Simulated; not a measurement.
Nudged elastic band of MoH$_{2}$Cl$_{5}$OF (part 1 of 2)

The run: nudged elastic band of MoH$_{2}$Cl$_{5}$OF. Method and program: RHF/def2-SVP.

The run did not end well. It belongs to a series of runs on one base structure; here: band between the two ends.

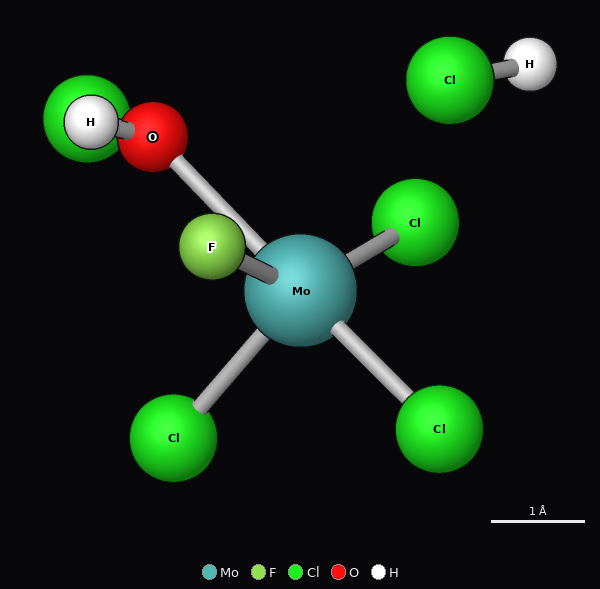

The structure as given in the input (ball-and-stick view, seen at a tilt). Sticks mark near contacts. Bond lengths as drawn: Cl–H 1.27 Å, Cl–Mo 2.29 to 2.31 Å, Cl–O 1.67 Å, F–Mo 1.82 Å, H–O 0.95 Å and Mo–O 2.40 Å.

### Outcome

| quantity | value |
| --- | --- |
| outcome | not converged |
| barrier, forward (band not converged) | 1.317 eV |
| barrier, backward | 0.822 eV |
| hardware | 4 threads of Arm Neoverse V1, 24 GiB of memory available, shared host |
| wall time | 35 min (CPU time 2.2 h) |
| peak memory | 0.71 GiB |

### Diagnosis

The run did not converge: “NEB band did not converge after 40 iterations: max|band force component| = 2.02e-1 eV/Å (threshold 3.0e-2); raise `neb.max_iterations` in a new run, which can start from the last band evaluated (`neb.initial_path`, with `crystal.atoms` and `neb.final_atoms` set to its first and last images), add images, or start from endpoints closer to local minima …” Its last values are not results.

### Input
```yaml
crystal:
  periodic: [false, false, false]
  atoms:
    - { symbol: Mo, position_ang: [-0.069592, -0.314608, 0.209645] }
    - { symbol: F, position_ang: [0.185717, -0.390806, 2.005944] }
    - { symbol: Cl, position_ang: [2.984741, -0.689672, 0.648503] }
    - { symbol: Cl, position_ang: [-0.484294, 3.341419, 0.323468] }
    - { symbol: Cl, position_ang: [-2.33762, 0.062394, 0.073596] }
    - { symbol: Cl, position_ang: [-0.165327, -2.567644, -0.291096] }
    - { symbol: Cl, position_ang: [0.693859, 0.504499, -1.79136] }
    - { symbol: O, position_ang: [0.164699, 1.947878, 0.971366] }
    - { symbol: H, position_ang: [3.340525, -0.511467, -0.562537] }
    - { symbol: H, position_ang: [0.108991, 2.010206, 1.920872] }
basis:
  gaussian: { orbitals: def2-SVP }
hamiltonian:
  xc: hf
neb:
  order_check: false
  images: 9
  f_tol: 0.03
  max_iterations: 40
  final_atoms:
    - { symbol: Mo, position_ang: [-0.23675464, -0.05595529, 0.11640998] }
    - { symbol: F, position_ang: [-0.94434495, 0.03245331, 2.44452979] }
    - { symbol: Cl, position_ang: [3.70485767, -0.14256239, 0.0700525] }
    - { symbol: Cl, position_ang: [0.64154371, 3.01093951, 0.13167263] }
    - { symbol: Cl, position_ang: [-2.42916074, 0.42247545, -0.38406623] }
    - { symbol: Cl, position_ang: [0.15177707, -2.22407161, 0.61670615] }
    - { symbol: Cl, position_ang: [0.59192647, 0.06310528, -2.04309993] }
    - { symbol: O, position_ang: [0.40447031, 1.52974935, 0.83894966] }
    - { symbol: H, position_ang: [3.1571899, -0.05196757, -1.07862144] }
    - { symbol: H, position_ang: [-0.6198058, 0.80803298, 2.7958679] }
  initial_path:
    images:
      - { positions_ang: [[-0.069592, -0.314608, 0.209645], [0.185717, -0.390806, 2.005944], [2.984741, -0.689672, 0.648503], [-0.484294, 3.341419, 0.323468], [-2.33762, 0.062394, 0.073596], [-0.165327, -2.567644, -0.291096], [0.693859, 0.504499, -1.79136], [0.164699, 1.947878, 0.971366], [3.340525, -0.511467, -0.562537], [0.108991, 2.010206, 1.920872]] }
      - { positions_ang: [[-0.05804768, -0.24414439, 0.16396178], [0.1455354, -0.32962886, 2.02429052], [2.84709262, -0.56154864, 0.51476706], [-0.37246905, 3.14157708, 0.28175266], [-2.33414398, 0.07481025, 0.05540371], [-0.15197591, -2.50747306, -0.2633635], [0.55343675, 0.43786537, -1.89806808], [0.42397212, 1.84235707, 0.92627099], [3.10708245, -0.22714534, -0.2003215], [0.26121628, 1.76552951, 1.90370736]] }
      - { positions_ang: [[-0.04650336, -0.17368078, 0.11827857], [0.10535381, -0.26845172, 2.04263704], [2.70944424, -0.43342527, 0.38103112], [-0.2606441, 2.94173516, 0.24003732], [-2.33066797, 0.08722651, 0.03721141], [-0.13862482, -2.44730212, -0.23563099], [0.41301451, 0.37123174, -2.00477616], [0.68324524, 1.73683615, 0.88117599], [2.8736399, 0.05717632, 0.16189399], [0.41344156, 1.52085303, 1.88654271]] }
      - { positions_ang: [[-0.03495904, -0.10321717, 0.07259535], [0.06517221, -0.20727458, 2.06098356], [2.57179586, -0.30530191, 0.24729518], [-0.14881916, 2.74189324, 0.19832198], [-2.32719195, 0.09964276, 0.01901912], [-0.12527373, -2.38713119, -0.20789849], [0.27259226, 0.30459811, -2.11148424], [0.94251835, 1.63131522, 0.83608098], [2.64019736, 0.34149798, 0.52410949], [0.56566684, 1.27617654, 1.86937807]] }
      - { positions_ang: [[-0.02341473, -0.03275356, 0.02691213], [0.02499061, -0.14609744, 2.07933007], [2.43414749, -0.17717855, 0.11355923], [-0.03699421, 2.54205132, 0.15660664], [-2.32371594, 0.11205902, 0.00082683], [-0.11192265, -2.32696025, -0.18016598], [0.13217002, 0.23796448, -2.21819232], [1.20179147, 1.52579429, 0.79098597], [2.40675481, 0.62581964, 0.88632498], [0.71789212, 1.03150006, 1.85221343]] }
      - { positions_ang: [[-0.01187041, 0.03771004, -0.01877109], [-0.01519099, -0.0849203, 2.09767659], [2.29649911, -0.04905518, -0.02017671], [0.07483074, 2.3422094, 0.1148913], [-2.32023992, 0.12447527, -0.01736546], [-0.09857156, -2.26678931, -0.15243348], [-0.00825223, 0.17133085, -2.32490039], [1.46106459, 1.42027337, 0.74589096], [2.17331226, 0.9101413, 1.24854048], [0.8701174, 0.78682357, 1.83504879]] }
      - { positions_ang: [[-0.05684725, 0.01897698, 0.00826513], [-0.20102178, -0.06144558, 2.16704723], [2.57817082, -0.06775663, -0.00213087], [0.18817333, 2.47595542, 0.11824757], [-2.34202409, 0.18407531, -0.09070562], [-0.04850183, -2.25824577, 0.00139445], [0.11178351, 0.14968573, -2.2685403], [1.24974573, 1.44216856, 0.7645027], [2.37008779, 0.71771952, 0.7831081], [0.57213276, 0.79106545, 2.02721261]] }
      - { positions_ang: [[-0.1018241, 0.00024391, 0.03530134], [-0.38685257, -0.03797086, 2.23641787], [2.85984253, -0.08645807, 0.01591497], [0.30151593, 2.60970144, 0.12160383], [-2.36380825, 0.24367534, -0.16404577], [0.00156789, -2.24970223, 0.15522237], [0.23181925, 0.12804062, -2.21218021], [1.03842688, 1.46406376, 0.78311444], [2.56686332, 0.52529775, 0.31767571], [0.27414812, 0.79530733, 2.21937643]] }
      - { positions_ang: [[-0.14680095, -0.01848916, 0.06233756], [-0.57268337, -0.01449614, 2.30578851], [3.14151425, -0.10515951, 0.03396082], [0.41485852, 2.74344746, 0.1249601], [-2.38559241, 0.30327538, -0.23738592], [0.05163762, -2.24115869, 0.3090503], [0.35185499, 0.10639551, -2.15582012], [0.82710802, 1.48595896, 0.80172618], [2.76363884, 0.33287597, -0.14775667], [-0.02383652, 0.79954922, 2.41154025]] }
      - { positions_ang: [[-0.19177779, -0.03722223, 0.08937377], [-0.75851416, 0.00897858, 2.37515915], [3.42318596, -0.12386095, 0.05200666], [0.52820111, 2.87719348, 0.12831636], [-2.40737657, 0.36287541, -0.31072608], [0.10170734, -2.23261515, 0.46287822], [0.47189073, 0.0847504, -2.09946002], [0.61578917, 1.50785416, 0.82033792], [2.96041437, 0.1404542, -0.61318905], [-0.32182116, 0.8037911, 2.60370407]] }
      - { positions_ang: [[-0.23675464, -0.05595529, 0.11640998], [-0.94434495, 0.03245331, 2.44452979], [3.70485767, -0.14256239, 0.0700525], [0.64154371, 3.01093951, 0.13167263], [-2.42916074, 0.42247545, -0.38406623], [0.15177707, -2.22407161, 0.61670615], [0.59192647, 0.06310528, -2.04309993], [0.40447031, 1.52974935, 0.83894966], [3.1571899, -0.05196757, -1.07862144], [-0.6198058, 0.80803298, 2.7958679]] }
```

Run as:
```bash
dft run input.yaml --threads 4 --pin off --max-ram 5120MiB --backend cpu --events-out ev --progress --plain --runs-dir out
```

### What the program printed
```
Engine: dft, aarch64-unknown-linux-gnu
Functional definition: HF
  exchange = exact_x
  correlation = 0
1606 factors; integrals over basis functions are off by at most 3.1e-4 eV
mean field evaluation 1: about -69101.4441 eV, gradient 4.8e1 eV
mean field evaluation 2: about -69101.7950 eV, gradient 4.8e1 eV
mean field evaluation 4: about -69108.0923 eV, gradient 6.0e0 eV
mean field evaluation 8: about -69108.3103 eV, gradient 5.3e-1 eV
mean field evaluation 16: about -69108.3205 eV, gradient 6.3e-4 eV
mean field evaluation 32: about -69107.2673 eV, gradient 2.8e0 eV
mean field evaluation 64: about -69107.3109 eV, gradient 5.3e-2 eV
mean field evaluation 96: about -69107.3026 eV, gradient 8.2e-1 eV
mean field -69108.32048271 eV, -2539.6839344375 hartree, gradient 2.7e-5 eV, S^2 0.000000; 2 other end points of the search recorded, 0 dependent functions left out
the calculation of the forces begins
reference -69108.32048271 eV, -2539.6839344375 hartree; 59, 59 occupied and 100, 100 virtual orbitals, 1606 factors
1608 factors; integrals over basis functions are off by at most 9.3e-4 eV
mean field evaluation 128: about -69107.5861 eV, gradient 2.0e0 eV
mean field evaluation 160: about -69107.7832 eV, gradient 5.5e-1 eV
mean field evaluation 192: about -69106.8170 eV, gradient 7.7e-2 eV
mean field evaluation 224: about -69107.3859 eV, gradient 1.1e0 eV
mean field evaluation 256: about -69107.8129 eV, gradient 2.4e-1 eV
mean field evaluation 288: about -69085.3716 eV, gradient 1.5e1 eV
mean field -69107.82488443 eV, -2539.6657215366 hartree, gradient 3.7e-5 eV, S^2 0.000000; 2 other end points of the search recorded, 0 dependent functions left out
[... from here on the field's lines of each further geometry are left out, up to the last ...]
NEB iter   1: max|band force component| = 2.446e2 eV/Å  barrier→ = 47.7084 eV  barrier← = 47.2128 eV  Δτ_max = 0.2000 Å  (3470 SCF iters)
NEB iter   2: max|band force component| = 8.877e1 eV/Å  barrier→ = 17.0982 eV  barrier← = 16.6026 eV  Δτ_max = 0.2000 Å  (885 SCF iters)
NEB iter   3: max|band force component| = 4.869e1 eV/Å  barrier→ = 8.9509 eV  barrier← = 8.4553 eV  Δτ_max = 0.2000 Å  (843 SCF iters)
NEB iter   4: max|band force component| = 2.473e1 eV/Å  barrier→ = 4.1576 eV  barrier← = 3.6620 eV  Δτ_max = 0.2000 Å  (833 SCF iters)
NEB iter   5: max|band force component| = 1.247e1 eV/Å  barrier→ = 3.2467 eV  barrier← = 2.7511 eV  Δτ_max = 0.2000 Å  (797 SCF iters)
NEB iter   6: max|band force component| = 5.935e0 eV/Å  barrier→ = 2.6374 eV  barrier← = 2.1418 eV  Δτ_max = 0.2000 Å  (780 SCF iters)
NEB iter   7: max|band force component| = 2.803e0 eV/Å  barrier→ = 2.2063 eV  barrier← = 1.7107 eV  Δτ_max = 0.1986 Å  (774 SCF iters)
NEB iter   8: max|band force component| = 2.186e0 eV/Å  barrier→ = 1.8661 eV  barrier← = 1.3705 eV  Δτ_max = 0.1042 Å  (765 SCF iters)
NEB iter   9: max|band force component| = 1.526e0 eV/Å  barrier→ = 1.7398 eV  barrier← = 1.2442 eV  Δτ_max = 0.1009 Å  (753 SCF iters)
NEB iter  10: max|band force component| = 1.322e0 eV/Å  barrier→ = 1.5788 eV  barrier← = 1.0833 eV  Δτ_max = 0.1023 Å  (756 SCF iters)
NEB iter  11: max|band force component| = 1.160e0 eV/Å  barrier→ = 1.2840 eV  barrier← = 0.7884 eV  Δτ_max = 0.1025 Å  (756 SCF iters)
NEB iter  12: max|band force component| = 8.673e-1 eV/Å  barrier→ = 1.2600 eV  barrier← = 0.7644 eV  Δτ_max = 0.1010 Å  (755 SCF iters)
NEB iter  13: max|band force component| = 1.648e0 eV/Å  barrier→ = 1.4170 eV  barrier← = 0.9214 eV  Δτ_max = 0.0508 Å  (780 SCF iters)
NEB iter  14: max|band force component| = 5.589e-1 eV/Å  barrier→ = 1.5142 eV  barrier← = 1.0186 eV  Δτ_max = 0.1033 Å  (770 SCF iters)
NEB iter  15: max|band force component| = 6.791e-1 eV/Å  barrier→ = 1.6839 eV  barrier← = 1.1883 eV  Δτ_max = 0.0505 Å  (766 SCF iters)
NEB iter  16: max|band force component| = 9.790e-1 eV/Å  barrier→ = 1.8156 eV  barrier← = 1.3200 eV  Δτ_max = 0.0251 Å  (755 SCF iters)
NEB iter  17: max|band force component| = 1.012e0 eV/Å  barrier→ = 1.8465 eV  barrier← = 1.3509 eV  Δτ_max = 0.0503 Å  (736 SCF iters)
NEB iter  18: max|band force component| = 1.133e0 eV/Å  barrier→ = 1.8770 eV  barrier← = 1.3814 eV  Δτ_max = 0.0502 Å  (749 SCF iters)
NEB iter  19: max|band force component| = 1.205e0 eV/Å  barrier→ = 1.8829 eV  barrier← = 1.3873 eV  Δτ_max = 0.1006 Å  (764 SCF iters)
NEB iter  20: max|band force component| = 1.984e0 eV/Å  barrier→ = 1.8373 eV  barrier← = 1.3417 eV  Δτ_max = 0.0501 Å  (766 SCF iters)
NEB iter  21: max|band force component| = 1.188e0 eV/Å  barrier→ = 1.7615 eV  barrier← = 1.2659 eV  Δτ_max = 0.0505 Å  (735 SCF iters)
NEB iter  22: max|band force component| = 1.095e0 eV/Å  barrier→ = 1.6689 eV  barrier← = 1.1733 eV  Δτ_max = 0.1011 Å  (767 SCF iters)
NEB iter  23: max|band force component| = 1.299e0 eV/Å  barrier→ = 1.5173 eV  barrier← = 1.0217 eV  Δτ_max = 0.1018 Å  (765 SCF iters)
NEB iter  24: max|band force component| = 1.479e0 eV/Å  barrier→ = 1.3587 eV  barrier← = 0.8631 eV  Δτ_max = 0.0505 Å  (782 SCF iters)
NEB iter  25: max|band force component| = 8.705e-1 eV/Å  barrier→ = 1.2640 eV  barrier← = 0.7684 eV  Δτ_max = 0.1007 Å  (754 SCF iters)
NEB iter  26: max|band force component| = 4.807e-1 eV/Å  barrier→ = 1.1166 eV  barrier← = 0.6211 eV  CI = image 4  Δτ_max = 0.1005 Å  (774 SCF iters)
NEB iter  27: max|band force component| = 9.103e-1 eV/Å  barrier→ = 1.1123 eV  barrier← = 0.6167 eV  CI = image 7  Δτ_max = 0.0502 Å  (771 SCF iters)
NEB iter  28: max|band force component| = 7.424e-1 eV/Å  barrier→ = 1.1472 eV  barrier← = 0.6517 eV  CI = image 7  Δτ_max = 0.0507 Å  (758 SCF iters)
NEB iter  29: max|band force component| = 6.072e-1 eV/Å  barrier→ = 1.1966 eV  barrier← = 0.7010 eV  CI = image 7  Δτ_max = 0.0501 Å  (762 SCF iters)
NEB iter  30: max|band force component| = 8.935e-1 eV/Å  barrier→ = 1.2509 eV  barrier← = 0.7553 eV  CI = image 7  Δτ_max = 0.0251 Å  (767 SCF iters)
NEB iter  31: max|band force component| = 7.991e-1 eV/Å  barrier→ = 1.2798 eV  barrier← = 0.7843 eV  CI = image 7  Δτ_max = 0.0251 Å  (759 SCF iters)
NEB iter  32: max|band force component| = 6.375e-1 eV/Å  barrier→ = 1.2994 eV  barrier← = 0.8038 eV  CI = image 7  Δτ_max = 0.0500 Å  (742 SCF iters)
NEB iter  33: max|band force component| = 3.487e-1 eV/Å  barrier→ = 1.3205 eV  barrier← = 0.8249 eV  CI = image 7  Δτ_max = 0.0500 Å  (770 SCF iters)
NEB iter  34: max|band force component| = 3.305e-1 eV/Å  barrier→ = 1.3262 eV  barrier← = 0.8306 eV  CI = image 7  Δτ_max = 0.0502 Å  (789 SCF iters)
NEB iter  35: max|band force component| = 1.908e-1 eV/Å  barrier→ = 1.3241 eV  barrier← = 0.8285 eV  CI = image 7  Δτ_max = 0.1004 Å  (768 SCF iters)
NEB iter  36: max|band force component| = 3.017e-1 eV/Å  barrier→ = 1.3194 eV  barrier← = 0.8238 eV  CI = image 7  Δτ_max = 0.0507 Å  (768 SCF iters)
NEB iter  37: max|band force component| = 2.719e-1 eV/Å  barrier→ = 1.3201 eV  barrier← = 0.8245 eV  CI = image 7  Δτ_max = 0.0500 Å  (763 SCF iters)
NEB iter  38: max|band force component| = 2.323e-1 eV/Å  barrier→ = 1.3193 eV  barrier← = 0.8237 eV  CI = image 7  Δτ_max = 0.0502 Å  (758 SCF iters)
NEB iter  39: max|band force component| = 1.931e-1 eV/Å  barrier→ = 1.3181 eV  barrier← = 0.8225 eV  CI = image 7  Δτ_max = 0.0501 Å  (751 SCF iters)
the calculation of the forces begins
reference -69107.74238020 eV, -2539.6626895622 hartree; 59, 59 occupied and 100, 100 virtual orbitals, 1610 factors
these checks for a lower state are left out or cut short: starts, cluster_reference, orbital_swaps, neighbouring_geometries, increment
1608 factors; integrals over basis functions are off by at most 9.7e-4 eV
mean field -69107.77889039 eV, -2539.6640312870 hartree, gradient 2.5e-5 eV, S^2 0.000000; 0 other end points of the search recorded, 0 dependent functions left out
the calculation of the forces begins
reference -69107.77889039 eV, -2539.6640312870 hartree; 59, 59 occupied and 100, 100 virtual orbitals, 1608 factors
NEB iter  40: max|band force component| = 2.016e-1 eV/Å  barrier→ = 1.3171 eV  barrier← = 0.8215 eV  CI = image 7  Δτ_max = 0.0501 Å  (768 SCF iters)
```
